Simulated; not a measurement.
# 42SiO₂–31B₂O₃–14K₂O–14Al₂O₃ (mol %) glass: pair distribution functions

A 42SiO₂–31B₂O₃–14K₂O–14Al₂O₃ (mol %) glass at 2.42 g/cm³. 140 atoms were melted at 3000 K with Guillot and Sator's pair potential (2007) with the boron terms of Wang and co-workers (2018) and cooled to 300 K at 200 K/ps, and the energy was minimised. g(r) compares the number of pairs at each distance with that of a uniform spread of atoms; distances are smeared by 0.07 Å. Other pairs aren't drawn.

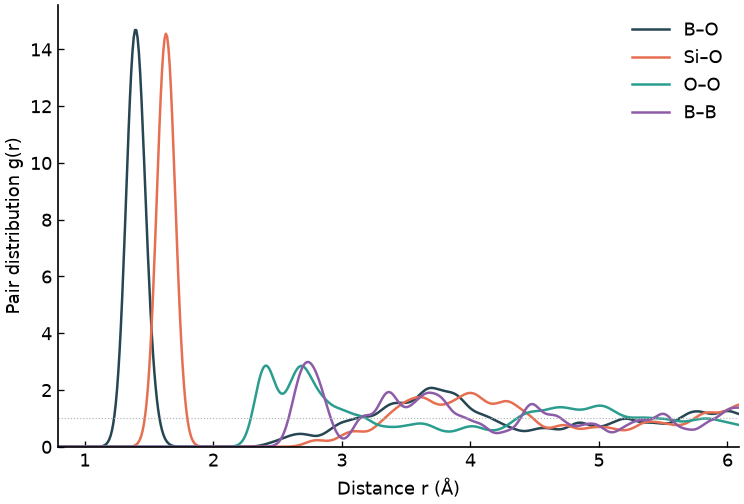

The B–O bonds average 1.41 Å, with a spread of 0.03 Å, and no B–O pair lies between 1.52 and 2.44 Å, so neighbours can be counted without a choice of cutoff: 3.14 for each B atom on average. The Si–O bonds average 1.64 Å, with a spread of 0.01 Å, and no Si–O pair lies between 1.68 and 2.76 Å, so neighbours can be counted without a choice of cutoff: every Si atom has four. The curves end at 6.1 Å, half the width of the periodic box.

Unless a measurement is named, the values are calculated.

The run (SCF and DOS, PBE, K10Al10Si15B22O83, 140 atoms, k-mesh 1×1×1, cutoff 420 eV) took 52 s on 4 threads of Arm Neoverse V2, shared host.
